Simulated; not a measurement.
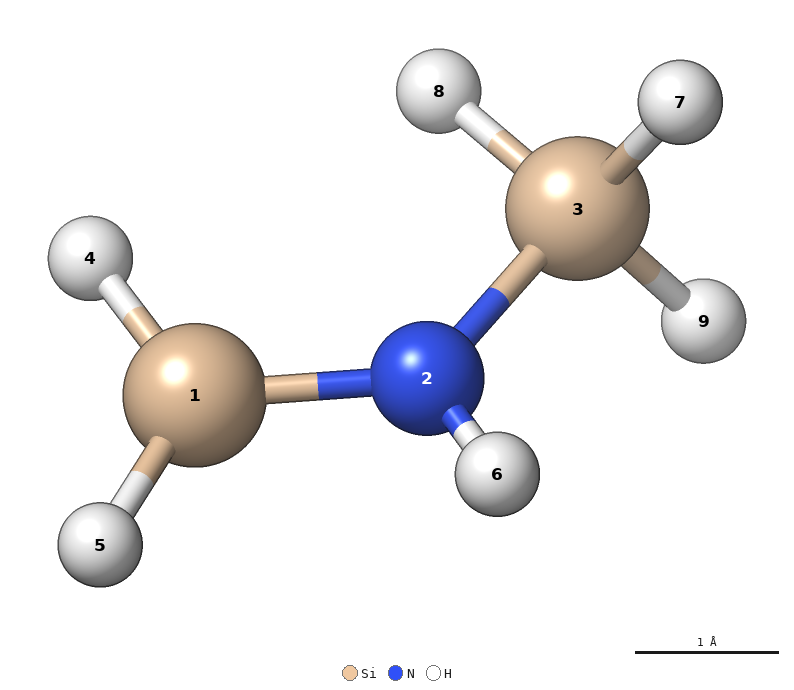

State: charge +1, singlet. The computed structure is the end point of a PBE0-D4/def2-TZVP optimisation. No frequency run is at hand to confirm it as a minimum.

Give these bond angles: N2–Si1–H4, N2–Si1–H5, Si1–N2–Si3, Si1–N2–H6, Si3–N2–H6, N2–Si3–H8, N2–Si3–H7.

```json
{"angle": "N2–Si1–H4", "degrees": "117.7"}
{"angle": "N2–Si1–H5", "degrees": "119.3"}
{"angle": "Si1–N2–Si3", "degrees": "128.1"}
{"angle": "Si1–N2–H6", "degrees": "116.8"}
{"angle": "Si3–N2–H6", "degrees": "115.1"}
{"angle": "N2–Si3–H8", "degrees": "102.8"}
{"angle": "N2–Si3–H7", "degrees": "106.3"}
```

Cost: the PBE0-D4/def2-TZVP relaxation behind this (9 atoms in its input) took 36 s (wall time) on 2 threads of Arm Neoverse N1. The host was shared with other jobs. The program was a development build.
